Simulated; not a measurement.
**EuI2 (fluorite): the equilibrium volume**

At what volume is EuI2 (fluorite) free of pressure? This structure was made by substitution into a known type, so it needn't be the compound's stable form.

Computed with an electronic-structure code (DFT PBE+U (U_eff = 6 eV on Eu 4f), scalar-relativistic, plane waves, PAW, unless a step's input says otherwise).

2 further runs of the same task are left out: 1 that didn't finish, 1 set aside as unsound or not needed.

## (1) The structure to begin with

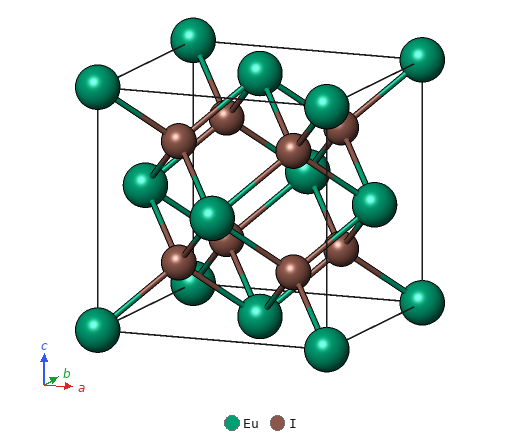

The starting structure, seen slightly off an axis (europium teal, iodine brown). Atoms on the faces are drawn again on the opposite ones. The cell drawn here is the conventional one.

Structure file:

```xyz
3
Lattice="0.0000 4.0120 4.0120 4.0120 0.0000 4.0120 4.0120 4.0120 0.0000" Properties=species:S:1:pos:R:3 pbc="T T T"
Eu    0.0000    0.0000    0.0000
I     2.0060    2.0060    2.0060
I     6.0180    6.0180    6.0180
```

Starting moments: Eu 7.00 μB.

## (2) A coarse mesh, to find the state of the open shells

input.yaml

```yaml
crystal:
  lattice:
    - [0.0, 4.0119723796, 4.0119723796]
    - [4.0119723796, 0.0, 4.0119723796]
    - [4.0119723796, 4.0119723796, 0.0]
  atoms:
    - { symbol: Eu, position: [0.0, 0.0, 0.0], spin: 7.0 }
    - { symbol: I, position: [0.25, 0.25, 0.25] }
    - { symbol: I, position: [0.75, 0.75, 0.75] }
basis:
  ecutwfc: 420
  ecutrho_ratio: 4
kpoints:
  mp_grid: { grid: [3, 3, 3] }
hamiltonian:
  xc: pbe
  hubbard: { sites: [{ species: Eu, l: f, u_eff: 6.0 }] }
scf:
  occupations: { method: gaussian, width: 0.05 }
output:
  forces: true
  stress: true
  eigenvalues: true
  populations: true
  hubbard: { sites: [{ species: Eu, l: f }] }
magnetization:
  spin_polarized: true
```

Launch:

```
> dft run input.yaml --threads 2 --pin off --max-ram 2662MiB --backend cpu --events-out ev --progress --plain --runs-dir out
```

The log of the run:

```text
Warning: RAYON_NUM_THREADS=2 ignored (pool sized by the plan → 2); use --threads N
Eu: projections on atomic orbitals take those of the free atom [Kr 4d10] 4f7 5s2 5p6 5d0 6s2, of charge +0.00 (hamiltonian.pseudopotentials.projection_atoms); the dataset's partial waves leave at most 1.0e-3 of an orbital's norm unspanned inside its sphere
I: projections on atomic orbitals take those of the free atom [Kr] 4d10 5s2 5p5, of charge +0.00 (hamiltonian.pseudopotentials.projection_atoms); the dataset's partial waves leave at most 9.4e-6 of an orbital's norm unspanned inside its sphere
Engine: dft, aarch64-unknown-linux-gnu
Pseudopotentials: kind: paw
Pseudopotential: Eu, paw, valence charge 17, recommended cutoff 420 eV (normal), Eu.paw
Pseudopotential: I, paw, valence charge 17, recommended cutoff 420 eV (normal), I.paw
Functional definition: PBE
  parameter kappa = 0.804
  parameter beta = 0.06672455060314922
  exchange = pbe_x(kappa = kappa, mu = beta*pi^2/3)
  correlation = pbe_c(beta = beta)
Crystal: 3 atoms, lattice volume = 129.153 Å³
Basis set: ecut = 420 eV, 2565 PW (Γ), exchange–correlation on 80×80×80 points (8 copies of the dense FFT grid, shifted against one another)
Bands: 37, of which v1, the nominal top of the filled ones, is band 26 counted from 1 (25 counted from 0)
Symmetry: 48 space group operations
Space group: Fm-3m (ITA 225), of the structure as read, at distance tolerance 5.1e-5 Å
Magnetic group: BNS 225.116 (UNI 1618), of the structure as read, at distance tolerance 5.1e-5 Å
k-points: 4 of 27
Non-local potential: Eu, projectors of the file, l = 0: 3, l = 1: 2, l = 2: 2, l = 3: 3
Non-local potential: I, projectors of the file, l = 0: 2, l = 1: 2, l = 2: 2, l = 3: 2
PAW form: soft (Blöchl's): semilocal exchange-correlation on the pseudo side does not see the compensation charge
PAW one-centre angular grid: Eu, 590 points (default); XC on 64 Gauss nodes
PAW one-centre angular grid: I, 590 points (default); XC on 64 Gauss nodes
Initial density: superposition of atomic densities (chi_scale 0.1, normalization cell)
Initial wavefunctions: pseudopotential atomic-orbital guess
Functional: x = pbe(κ = 0.804, μ = 0.2195149727645171), c = pbe(β = 0.06672455060314922)
SCF iter   1: F=—  HF=-23794.615075 eV  |F-HF|=—  |Δ(HF+E_count)|=         —  Δρ=4.61e-2 (↑4.61e-2 ↓2.01e-2)  dr2=2.74e0  dr2_m=7.27e-1  M=7.000 μB ∫|m|=7.111 μB  β_m=0.30  ethr=3.10e-3  ⟨swp⟩=6.5  Hψ=1353  notcnv=0  defer=1
preconditioner: auto → Resta (q_TF=auto, 2.337 Å⁻¹)  ε∞=3.6  [insulator: Δε(μ)=3.027 eV  Ē_g=9.720 eV  σ=0.050 eV  W_gap=1.00  n_scr=26 (ndim 8)  ℏωp=15.7 eV  f_vac=0.103  D(μ)=0.00/eV (n_scr^D=0)  ε∞_Penn≈3.6]
spin=Collinear: Resta preconditioning applied to the charge; magnetization (m = ρ↑ − ρ↓) channel mixes plain (no charge-response kernel on spin).
SCF iter   2: F=—  HF=-23795.376877 eV  |F-HF|=—  |Δ(HF+E_count)|=   7.62e-1  Δρ=2.51e-2 (↑2.51e-2 ↓1.30e-2)  dr2=8.16e-1  dr2_m=2.61e-1  M=7.000 μB ∫|m|=7.115 μB  β_m=0.43  ethr=3.10e-3  ⟨swp⟩=3.4  Hψ=632  notcnv=0
SCF iter   3: F=—  HF=-23796.605463 eV  |F-HF|=—  |Δ(HF+E_count)|=    1.23e0  Δρ=8.93e-3 (↑8.93e-3 ↓5.05e-3)  dr2=1.30e-1  dr2_m=3.52e-2  M=7.000 μB ∫|m|=7.130 μB  β_m=0.66  ethr=1.60e-3  ⟨swp⟩=3.5  Hψ=698  notcnv=0
SCF iter   4: F=—  HF=-23796.926462 eV  |F-HF|=—  |Δ(HF+E_count)|=   3.21e-1  Δρ=1.02e-3 (↑1.02e-3 ↓9.89e-4)  dr2=6.92e-3  dr2_m=1.92e-4  M=7.000 μB ∫|m|=7.138 μB  β_m=0.83  ethr=2.55e-4  ⟨swp⟩=4.2  Hψ=734  notcnv=0
SCF iter   5: F=—  HF=-23796.933972 eV  |F-HF|=—  |Δ(HF+E_count)|=   7.51e-3  Δρ=3.31e-4 (↑3.31e-4 ↓3.10e-4)  dr2=1.25e-3  dr2_m=6.18e-6  M=7.000 μB ∫|m|=7.138 μB  β_m=0.91  ethr=1.36e-5  ⟨swp⟩=2.2  Hψ=509  notcnv=0
SCF iter   6: F=—  HF=-23796.935828 eV  |F-HF|=—  |Δ(HF+E_count)|=   1.86e-3  Δρ=1.30e-4 (↑1.30e-4 ↓8.67e-5)  dr2=1.03e-4  dr2_m=2.34e-6  M=7.000 μB ∫|m|=7.139 μB  β_m=0.96  ethr=2.46e-6  ⟨swp⟩=2.0  Hψ=460  notcnv=0
SCF iter   7: F=—  HF=-23796.936064 eV  |F-HF|=—  |Δ(HF+E_count)|=   2.36e-4  Δρ=3.57e-5 (↑3.50e-5 ↓3.57e-5)  dr2=1.20e-5  dr2_m=1.94e-8  M=7.000 μB ∫|m|=7.139 μB  β_m=0.93  ethr=2.03e-7  ⟨swp⟩=3.0  Hψ=564  notcnv=0
Initial density: handed on by an earlier stage of this run
iter 1 solved again at ethr=2.37e-8 eV; its pass at ethr=1.96e-6 eV (dr2=1.21e-5 eV) is discarded
SCF iter   1: F=—  HF=-23796.936064 eV  |F-HF|=—  |Δ(HF+E_count)|=         —  Δρ=3.57e-5 (↑3.51e-5 ↓3.57e-5)  dr2=1.20e-5  dr2_m=2.06e-8  M=7.000 μB ∫|m|=7.139 μB  ethr=2.37e-8  ⟨swp⟩=2.5  Hψ=2508  notcnv=0
iteration 1: the SCF starts in the orbital order of the open f shells that the search before it chose, by its bands or by converging an SCF in each of two, with that order's moments; no other order was found more than 0.2 meV higher (one found slightly lower counts as degenerate)
preconditioner: auto → Resta (q_TF=auto, 2.337 Å⁻¹)  ε∞=2.9  [insulator: Δε(μ)=3.088 eV  Ē_g=12.670 eV  σ=0.050 eV  W_gap=1.00  n_scr=26 (ndim 8)  ℏωp=17.6 eV  f_vac=0.148  D(μ)=0.00/eV (n_scr^D=0)  ε∞_Penn≈2.9]
spin=Collinear: Resta preconditioning applied to the charge; magnetization (m = ρ↑ − ρ↓) channel mixes plain (no charge-response kernel on spin).
SCF iter   2: F=—  HF=-23796.936097 eV  |F-HF|=—  |Δ(HF+E_count)|=   3.22e-5  Δρ=2.48e-5 (↑2.48e-5 ↓2.45e-5)  dr2=4.94e-6  dr2_m=6.39e-9  M=7.000 μB ∫|m|=7.139 μB  β_m=0.30  ethr=2.36e-8  ⟨swp⟩=2.0  Hψ=510  notcnv=0
SCF iter   3: F=—  HF=-23796.936095 eV  |F-HF|=—  |Δ(HF+E_count)|=   1.76e-6  Δρ=1.44e-5 (↑1.44e-5 ↓1.42e-5)  dr2=1.70e-6  dr2_m=2.19e-9  M=7.000 μB ∫|m|=7.139 μB  β_m=0.49  ethr=9.69e-9  ⟨swp⟩=2.2  Hψ=500  notcnv=0
SCF iter   4: F=-23796.936094 eV  HF=-23796.936094 eV  |F-HF|=5.92e-8  |Δ(HF+E_count)|=   6.13e-7  Δρ=1.75e-6 (↑1.75e-6 ↓1.65e-6)  dr2=2.07e-8  dr2_m=9.59e-11  M=7.000 μB ∫|m|=7.139 μB  ethr=1.96e-10  ⟨swp⟩=6.5  Hψ=1526  notcnv=0
SCF 1 converged in 4 iterations: F = -23796.936094 eV  dr2 = 2.07e-8
SCF converged after 11 iterations (7 of them in the search for the orbital order of the open f shells)
Magnetization: 7.0000 μB (29.0000 up, 22.0000 down)
Absolute magnetization: 7.1388 μB (∫|ρ↑−ρ↓|, with the PAW one-centre terms)
Spin contamination: 0.0083 ħ² per cell (⟨S²⟩ above its minimum at these occupations)
Per-site moments (μB) at R_I (Å): [(6.967188778355687, 1.433218875006231), (-0.02909717690870506, 1.4332188750062311), (-0.029097176908705395, 1.433218875006231)]
Free energy (F): -23796.936094 eV
Harris-Foulkes:  -23796.936094 eV  (|F-HF|=5.92e-8)
Internal energy: -23796.936094 eV  (E = F + TS)
E sigma→0 (E₀):  -23796.936094 eV
Fermi energy:    7.003000 eV
--- Per-component energies (eV) ---
  E_band       = -845.761277
  E_kinetic    = 724.064452
  E_local      = -6474.768566  (includes V_loc(G=0)·N_el)
  E_nonlocal   = 304.029604
  E_hartree    = 3072.375029
  E_xc         = -431.266525
  E_vxc        = -457.345592  (∫ρ·V_xc dr)
  E_hubbard    = 0.038769  (on-site DFT+U / exact-exchange correction)
  E_vhub       = -20.938697  (the Hubbard potential's part of the band-sum identity)
  E_paw        = -16027.607444  (= ΣΔE_a)
  E_vpaw       = -1065.560139  (= ΣTr[D̂ρ^β])
  E_aug_tail   = -0.000012  (compensation charges beyond the density's cutoff)
  E_ewald      = -4963.801402
  E_smearing   = -0.000000  (= −TS)
  E_closure    = 0.000000  (closes the sum)
  Σ components = -23796.936094   (vs F -23796.936094, Δ=0.00e0)
--- Forces (eV/Å), atoms counted from 1 ---
  atom   1  Eu    -0.00000000     0.00000000     0.00000000
  atom   2  I      0.00000000     0.00000000     0.00000000
  atom   3  I      0.00000000     0.00000000     0.00000000
  max |Σ_I F_I| component: 2.46e-18 eV/Å
--- Stress (GPa, compression-positive) ---
       -0.081927      -0.000000      -0.000000
       -0.000000      -0.081927      -0.000000
        0.000000      -0.000000      -0.081927
  P = ⅓ Tr σ = -0.0819 GPa (-0.819 kbar)
--- Band table (eV; the first three rows and the last of 8) ---
  k-point 0 ↑: bands = ["-38.1606", "-38.1606", "-38.1606", "-38.1601", "-38.1601", "-38.1601", "-38.1597", "-38.1597", "-38.1576", "-38.1576", "-34.2508", "-13.0872", "-13.0872", "-13.0872", "-6.2945", "-5.4005", "3.1098", "3.1098", "3.1098", "4.1320", "4.1320", "4.1320", "4.3145", "4.3145", "4.3145", "4.3503", "5.2272", "5.2272", "5.2272", "8.7422", "8.9067", "8.9067", "11.0111", "11.0111", "11.0111", "11.5911", "11.5911"]
  k-point 1 ↑: bands = ["-38.1605", "-38.1605", "-38.1605", "-38.1602", "-38.1602", "-38.1602", "-38.1592", "-38.1592", "-38.1581", "-38.1581", "-34.2506", "-13.1030", "-13.0888", "-13.0888", "-6.0410", "-5.6171", "3.4214", "3.4214", "3.4675", "3.8626", "4.0388", "4.0388", "4.3152", "4.3171", "4.3171", "4.3524", "4.5277", "4.7036", "4.7036", "9.3242", "9.3242", "9.7848", "10.5714", "11.0280", "11.0280", "12.0799", "12.6435"]
  k-point 2 ↑: bands = ["-38.1607", "-38.1604", "-38.1604", "-38.1603", "-38.1603", "-38.1601", "-38.1597", "-38.1587", "-38.1586", "-38.1576", "-34.2506", "-13.1051", "-13.0910", "-13.0910", "-5.9968", "-5.6245", "2.7906", "3.0940", "3.0940", "4.0660", "4.2522", "4.2522", "4.2899", "4.3391", "4.3592", "4.3592", "5.0038", "5.0767", "5.0767", "8.5461", "9.5172", "10.3429", "10.3429", "10.5513", "10.7138", "11.5806", "13.1991"]
  k-point 3 ↓: bands = ["-38.1655", "-38.1654", "-38.1654", "-38.1652", "-38.1652", "-38.1651", "-38.1644", "-38.1643", "-38.1633", "-38.1633", "-31.0890", "-10.7628", "-10.7567", "-10.7356", "-5.8120", "-5.7802", "2.6797", "3.2567", "3.5283", "4.4178", "4.6462", "5.2916", "9.6447", "10.4187", "10.4805", "10.8919", "11.3355", "11.4538", "13.0492", "13.1597", "13.7382", "14.3274", "14.3942", "14.7765", "14.8043", "15.0062", "15.0142"]
Occupation matrices written to <dir>
--- Löwdin populations: 3 sites ---
  site symbol       q [e]    m [muB]
     0     Eu     16.5603     7.0667
     1      I     17.1881    -0.0374
     2      I     17.1881    -0.0374
  spilling = 0.001245 (of n_electrons = 51.000000)
--- Occupation matrices: 1 shell (run DFT+U table (all-electron-ortho-atomic); ε = 3.99e-5) ---
  Eu0 f_4F: site group Oh (m-3m)
  Eu0 f_4F up     Tr n = 6.9962  λ = 0.999 0.999 0.999 0.999 1.000 1.000 1.000  [xyz 1.00 (A2u 1.00) A2u(1.00) | 6× z3 0.17 (T1u 0.50) T1u(0.50)]
  Eu0 f_4F dn     Tr n = 0.0092  λ = 0.001 0.001 0.001 0.001 0.001 0.001 0.004  [3× z(x2-y2) 0.33 (T2u 1.00) T2u(1.00) | 3× z3 0.33 (T1u 1.00) T1u(1.00) | xyz 1.00 (A2u 1.00) A2u(1.00)]
  Tr n, λ and their labels are of the run-group-symmetrised matrices; stabiliser: 48 of 96 elements of G0×{1,Θ} (closed), max defect 3.8e-15 at τ = 8.5e-6
```

It took 5.5 s on 2 threads of Arm Neoverse V1, shared host; peak memory 0.41 GiB.

In short: volume 43.051 Å³/atom, pressure -0.08 GPa, gap on the mesh 3.09 eV, moments in the atoms' spheres Eu 6.97 μB.

## (3) The same volume on a finer mesh

input.yaml, as its differences from that of step 2:

```diff
@@ -13,3 +13,3 @@
 kpoints:
-  mp_grid: { grid: [3, 3, 3] }
+  mp_grid: { grid: [6, 6, 6] }
 hamiltonian:
@@ -19,2 +19,3 @@
   occupations: { method: gaussian, width: 0.05 }
+  lower_state_search: "off"
 output:
@@ -27 +28,7 @@
   spin_polarized: true
+checkpoint:
+  read: start.run
+  write: ck
+  compress: false
+  write_wavefunctions: false
+  write_every: 100000
```

start.run holds the state that an earlier run reached from these same starting moments.

Launch:

```
> dft run input.yaml --threads 2 --pin off --max-ram 2662MiB --backend cpu --events-out ev --progress --plain --runs-dir out
```

The log of the run:

```text
Warning: RAYON_NUM_THREADS=2 ignored (pool sized by the plan → 2); use --threads N
Eu: projections on atomic orbitals take those of the free atom [Kr 4d10] 4f7 5s2 5p6 5d0 6s2, of charge +0.00 (hamiltonian.pseudopotentials.projection_atoms); the dataset's partial waves leave at most 1.0e-3 of an orbital's norm unspanned inside its sphere
I: projections on atomic orbitals take those of the free atom [Kr] 4d10 5s2 5p5, of charge +0.00 (hamiltonian.pseudopotentials.projection_atoms); the dataset's partial waves leave at most 9.4e-6 of an orbital's norm unspanned inside its sphere
Engine: dft, aarch64-unknown-linux-gnu
Pseudopotentials: kind: paw
Pseudopotential: Eu, paw, valence charge 17, recommended cutoff 420 eV (normal), Eu.paw
Pseudopotential: I, paw, valence charge 17, recommended cutoff 420 eV (normal), I.paw
Functional definition: PBE
  parameter kappa = 0.804
  parameter beta = 0.06672455060314922
  exchange = pbe_x(kappa = kappa, mu = beta*pi^2/3)
  correlation = pbe_c(beta = beta)
Crystal: 3 atoms, lattice volume = 129.153 Å³
Basis set: ecut = 420 eV, 2565 PW (Γ), exchange–correlation on 80×80×80 points (8 copies of the dense FFT grid, shifted against one another)
Bands: 35, of which v1, the nominal top of the filled ones, is band 26 counted from 1 (25 counted from 0)
Symmetry: 48 space group operations
Space group: Fm-3m (ITA 225), of the structure as read, at distance tolerance 5.1e-5 Å
Magnetic group: BNS 225.116 (UNI 1618), of the structure as read, at distance tolerance 5.1e-5 Å
k-points: 16 of 216
Non-local potential: Eu, projectors of the file, l = 0: 3, l = 1: 2, l = 2: 2, l = 3: 3
Non-local potential: I, projectors of the file, l = 0: 2, l = 1: 2, l = 2: 2, l = 3: 2
PAW form: soft (Blöchl's): semilocal exchange-correlation on the pseudo side does not see the compensation charge
PAW one-centre angular grid: Eu, 590 points (default); XC on 64 Gauss nodes
PAW one-centre angular grid: I, 590 points (default); XC on 64 Gauss nodes
Initial density: read from a saved state, or passed on in memory by an earlier SCF of this step, an earlier step, the calling program or the single point that the run made first
Starting moments: Σ|m| = 7 μB on 1 of 3 sites; this step starts from the density that it was given
Initial wavefunctions: pseudopotential atomic-orbital guess
Functional: x = pbe(κ = 0.804, μ = 0.2195149727645171), c = pbe(β = 0.06672455060314922)
iter 1 solved again at ethr=1.74e-7 eV; its pass at ethr=3.10e-3 eV (dr2=8.88e-5 eV) is discarded
SCF iter   1: F=—  HF=-23796.939290 eV  |F-HF|=—  |Δ(HF+E_count)|=         —  Δρ=2.13e-5 (↑2.13e-5 ↓1.80e-5)  dr2=4.60e-6  dr2_m=1.05e-8  M=7.000 μB ∫|m|=7.139 μB  β_m=0.30  ethr=1.74e-7  ⟨swp⟩=4.0  Hψ=8197  notcnv=0
preconditioner: auto → Resta (q_TF=auto, 2.337 Å⁻¹)  ε∞=3.0  [insulator: Δε(μ)=2.575 eV  Ē_g=12.308 eV  σ=0.050 eV  W_gap=1.00  n_scr=26 (ndim 8)  ℏωp=17.6 eV  f_vac=0.149  D(μ)=0.00/eV (n_scr^D=0)  ε∞_Penn≈3.0]
spin=Collinear: Resta preconditioning applied to the charge; magnetization (m = ρ↑ − ρ↓) channel mixes plain (no charge-response kernel on spin).
SCF iter   2: F=—  HF=-23796.939289 eV  |F-HF|=—  |Δ(HF+E_count)|=   4.33e-7  Δρ=1.55e-5 (↑1.55e-5 ↓1.31e-5)  dr2=2.38e-6  dr2_m=4.91e-9  M=7.000 μB ∫|m|=7.139 μB  β_m=0.65  ethr=9.01e-9  ⟨swp⟩=1.8  Hψ=1225  notcnv=0
SCF iter   3: F=-23796.939289 eV  HF=-23796.939289 eV  |F-HF|=5.90e-8  |Δ(HF+E_count)|=   2.29e-7  Δρ=2.90e-6 (↑2.90e-6 ↓2.76e-6)  dr2=5.78e-8  dr2_m=2.53e-10  M=7.000 μB ∫|m|=7.139 μB  ethr=1.96e-10  ⟨swp⟩=7.4  Hψ=5361  notcnv=0
SCF 1 converged in 3 iterations: F = -23796.939289 eV  dr2 = 5.78e-8
SCF converged after 3 iterations
Magnetization: 7.0000 μB (29.0000 up, 22.0000 down)
Absolute magnetization: 7.1390 μB (∫|ρ↑−ρ↓|, with the PAW one-centre terms)
Spin contamination: 0.0083 ħ² per cell (⟨S²⟩ above its minimum at these occupations)
Per-site moments (μB) at R_I (Å): [(6.967135774251762, 1.433218875006231), (-0.02916079189938162, 1.4332188750062311), (-0.029160791899381783, 1.433218875006231)]
Free energy (F): -23796.939289 eV
Harris-Foulkes:  -23796.939289 eV  (|F-HF|=5.90e-8)
Internal energy: -23796.939289 eV  (E = F + TS)
E sigma→0 (E₀):  -23796.939289 eV
Fermi energy:    7.046060 eV
--- Per-component energies (eV) ---
  E_band       = -845.838937
  E_kinetic    = 724.040678
  E_local      = -6474.667034  (includes V_loc(G=0)·N_el)
  E_nonlocal   = 304.018279
  E_hartree    = 3072.284291
  E_xc         = -431.262918
  E_vxc        = -457.340220  (∫ρ·V_xc dr)
  E_hubbard    = 0.038930  (on-site DFT+U / exact-exchange correction)
  E_vhub       = -20.938218  (the Hubbard potential's part of the band-sum identity)
  E_paw        = -16027.590101  (= ΣΔE_a)
  E_vpaw       = -1065.530072  (= ΣTr[D̂ρ^β])
  E_aug_tail   = -0.000012  (compensation charges beyond the density's cutoff)
  E_ewald      = -4963.801402
  E_smearing   = -0.000000  (= −TS)
  E_closure    = 0.000000  (closes the sum)
  Σ components = -23796.939289   (vs F -23796.939289, Δ=0.00e0)
--- Forces (eV/Å), atoms counted from 1 ---
  atom   1  Eu     0.00000000     0.00000000     0.00000000
  atom   2  I      0.00000000     0.00000000     0.00000000
  atom   3  I      0.00000000     0.00000000    -0.00000000
  max |Σ_I F_I| component: 1.73e-18 eV/Å
--- Stress (GPa, compression-positive) ---
       -0.093758       0.000000       0.000000
        0.000000      -0.093758       0.000000
        0.000000      -0.000000      -0.093758
  P = ⅓ Tr σ = -0.0938 GPa (-0.938 kbar)
--- Band table (eV; the first three rows and the last of 32) ---
  k-point 0 ↑: bands = ["-38.1634", "-38.1634", "-38.1634", "-38.1628", "-38.1628", "-38.1628", "-38.1624", "-38.1624", "-38.1603", "-38.1603", "-34.2507", "-13.0870", "-13.0870", "-13.0870", "-6.2961", "-5.4022", "3.1087", "3.1087", "3.1087", "4.1318", "4.1318", "4.1318", "4.3145", "4.3145", "4.3145", "4.3503", "5.2261", "5.2261", "5.2261", "8.7413", "8.9063", "8.9063", "11.0103", "11.0103", "11.0103"]
  k-point 1 ↑: bands = ["-38.1633", "-38.1633", "-38.1633", "-38.1629", "-38.1628", "-38.1628", "-38.1623", "-38.1623", "-38.1605", "-38.1605", "-34.2506", "-13.0923", "-13.0876", "-13.0876", "-6.2233", "-5.4644", "3.1916", "3.1916", "3.2373", "4.0872", "4.1219", "4.1219", "4.3148", "4.3200", "4.3200", "4.3777", "4.8466", "5.0278", "5.0278", "9.1192", "9.1192", "9.3879", "10.2092", "10.9151", "10.9151"]
  k-point 2 ↑: bands = ["-38.1632", "-38.1632", "-38.1632", "-38.1630", "-38.1629", "-38.1629", "-38.1619", "-38.1619", "-38.1608", "-38.1608", "-34.2505", "-13.1028", "-13.0887", "-13.0887", "-6.0426", "-5.6188", "3.4204", "3.4204", "3.4664", "3.8617", "4.0382", "4.0382", "4.3152", "4.3171", "4.3171", "4.3523", "4.5274", "4.7029", "4.7029", "9.3239", "9.3239", "9.7846", "10.5705", "11.0277", "11.0277"]
  k-point 15 ↓: bands = ["-38.1683", "-38.1681", "-38.1680", "-38.1680", "-38.1680", "-38.1678", "-38.1673", "-38.1670", "-38.1661", "-38.1658", "-31.0889", "-10.7716", "-10.7493", "-10.7382", "-5.8247", "-5.7542", "2.5185", "3.0016", "3.5838", "4.4650", "5.0884", "5.4371", "9.3247", "10.3831", "10.4765", "10.6788", "11.2863", "12.0405", "12.6327", "13.2719", "13.3585", "13.8057", "14.5479", "14.9076", "14.9552"]
Occupation matrices written to <dir>
--- Löwdin populations: 3 sites ---
  site symbol       q [e]    m [muB]
     0     Eu     16.5598     7.0668
     1      I     17.1884    -0.0375
     2      I     17.1884    -0.0375
  spilling = 0.001242 (of n_electrons = 51.000000)
--- Occupation matrices: 1 shell (run DFT+U table (all-electron-ortho-atomic); ε = 1.94e-4) ---
  Eu0 f_4F: site group Oh (m-3m)
  Eu0 f_4F up     Tr n = 6.9962  λ = 0.999 0.999 0.999 0.999 0.999 0.999 0.999  [7× z3 0.14 (T1u 0.43) T1u(0.43)]
  Eu0 f_4F dn     Tr n = 0.0092  λ = 0.001 0.001 0.001 0.001 0.001 0.001 0.004  [3× z(x2-y2) 0.33 (T2u 1.00) T2u(1.00) | 3× z3 0.33 (T1u 1.00) T1u(1.00) | xyz 1.00 (A2u 1.00) A2u(1.00)]
  Tr n, λ and their labels are of the run-group-symmetrised matrices; stabiliser: 48 of 96 elements of G0×{1,Θ} (closed), max defect 4.1e-15 at τ = 4.1e-5
```

It took 5.6 s on 2 threads of Arm Neoverse V1, shared host; peak memory 0.51 GiB.

Read off: volume 43.051 Å³/atom, pressure -0.09 GPa, gap on the mesh 2.58 eV, moments in the atoms' spheres Eu 6.97 μB.

(Continued in part 2 of 2.)
